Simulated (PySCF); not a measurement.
Input

```
{"job": {"kind": "nmr", "xc": "PBE0", "basis": "pcSseg-1"}, "charge": 0, "multiplicity": 1}
C      2.837220    -0.487575     0.247065
C      1.715619    -0.523986    -0.451942
C      0.389059    -0.088136     0.042456
C     -0.736189    -1.059342    -0.326638
C     -2.061790    -0.311654    -0.228289
N     -1.834436     0.988350    -0.829263
Si    -0.223663     1.563472    -0.714880
H      3.783641    -0.787633    -0.170166
H      2.853977    -0.150150     1.270965
H      1.734502    -0.866891    -1.479503
H      0.430853     0.018395     1.130011
H     -0.735663    -1.942312     0.315459
H     -0.595481    -1.385105    -1.359258
H     -2.854770    -0.841058    -0.767310
H     -2.371077    -0.220454     0.823032
H     -2.656154     1.559002    -0.931700
H      0.303319     1.856751    -2.048399
H      0.012272     2.684644     0.201945
```

Command:

```sh
OMP_NUM_THREADS=1 python probes_run.py task.json out
```

Geometry: GFN2-xTB.

These are results of PBE0/pcSseg-1, SCF density, gas phase, non-relativistic (PySCF), not measurements.

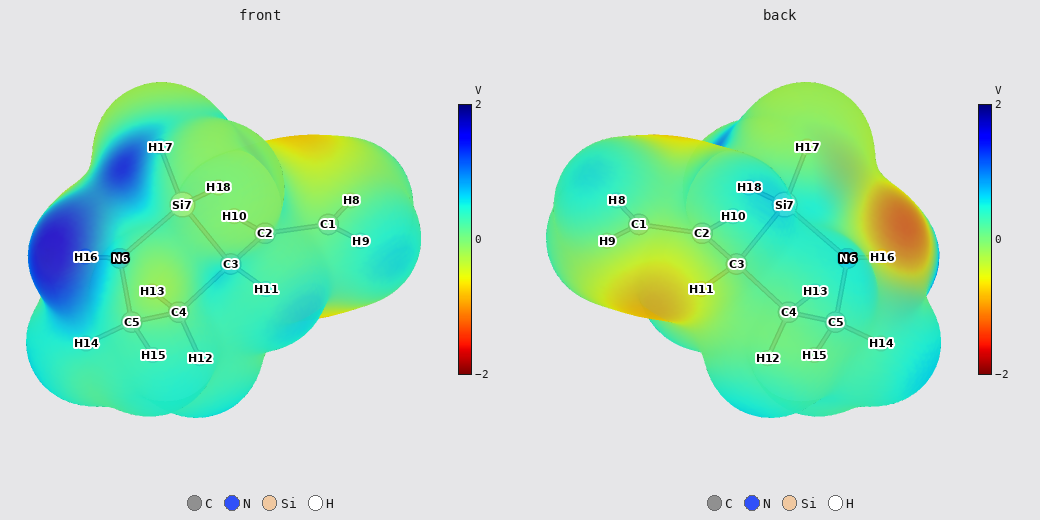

C5H11NSi. The electrostatic potential painted on the density surface at 0.002 e/bohr³, seen from the front and from behind; red is negative and blue positive.

Where is the surface potential most negative and most positive?

The most negative region (about −1.1 V, or −25 kcal/mol for a unit charge) lies over N6, the most positive (about +1.5 V, or +35 kcal/mol for a unit charge) over H16. N6 is a likely acceptor of a hydrogen bond.

Timing: the PBE0/pcSseg-1 NMR shielding run behind this (18 atoms in its input) took 88 s (wall time) on one thread of Intel Xeon at 2.5 GHz, with a peak memory of 0.83 GiB. The host was shared with other jobs, which can slow a run.
